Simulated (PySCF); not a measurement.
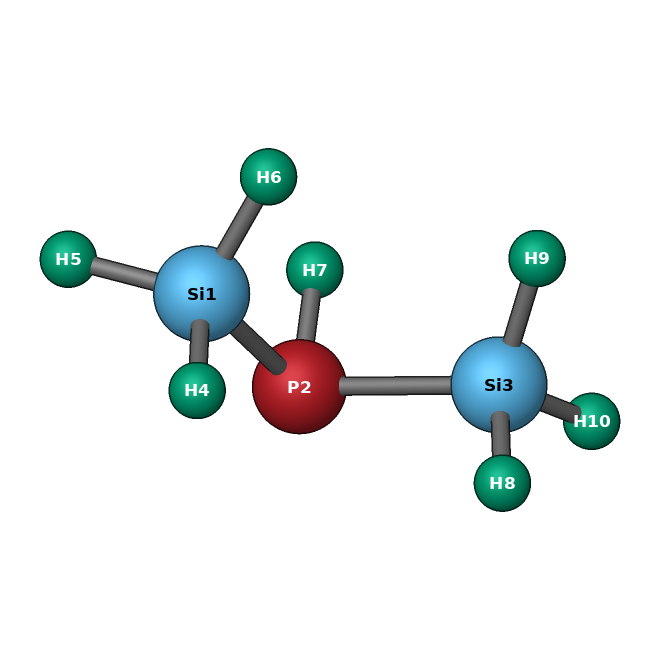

The questions are on Mulliken charges. The geometry was computed by an optimisation with PBE0-D3(BJ)/def2-SVP. No frequency run is at hand to confirm it as a minimum. Properties computed with PBE0/pcSseg-1 in benzene (IEF-PCM) (PySCF 2.14.0).

List the Mulliken charges.

| atom | value (e) |
| --- | --- |
| Si1 | 0.31 |
| P2 | −0.40 |
| Si3 | 0.30 |
| H4 | −0.05 |
| H5 | −0.05 |
| H6 | −0.06 |
| H7 | 0.09 |
| H8 | −0.05 |
| H9 | −0.06 |
| H10 | −0.05 |

Mulliken values depend strongly on the basis set and can even reverse the polarity of a bond.

The PBE0/pcSseg-1 NMR shielding run behind this (10 atoms in its input) took 27 s (wall time) on one thread (processor not recorded).
